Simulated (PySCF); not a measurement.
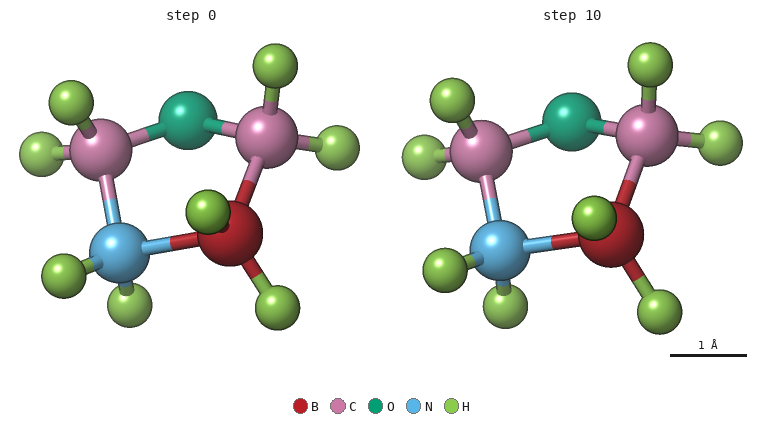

The structure of C2H8BNO before (left) and after (right) a relaxation, at one scale.

A ball-and-stick model, seen at a tilt.

The start comes from GFN2-xTB. Its atoms were then displaced at random by about 0.01 Å.

Computed with PBE0-D3(BJ)/def2-SVP geometry optimisation, gas phase in PySCF. 

Question: Describe what moved and what it gained.

Answer: After 10 geometry steps the energy has fallen by 10.9 kJ/mol. The largest moves after the best rigid fit, 0.11 Å, are those of H atoms. By element the largest moves are H 0.11 Å, B 0.05 Å, N 0.05 Å, O 0.05 Å, C 0.04 Å. Among the contacts that change: B–H 1.173 → 1.223 Å, B–N 1.684 → 1.648 Å, C–O 1.328 → 1.361 Å, C–O 1.463 → 1.447 Å. Bond angles that change, for instance: H–B–H 116.3° → 113.1°, O–C–H 116.0° → 113.7°, B–N–C 101.2° → 103.3°. Cost: 46 s on 1 thread of Arm Neoverse V1 (shared host).
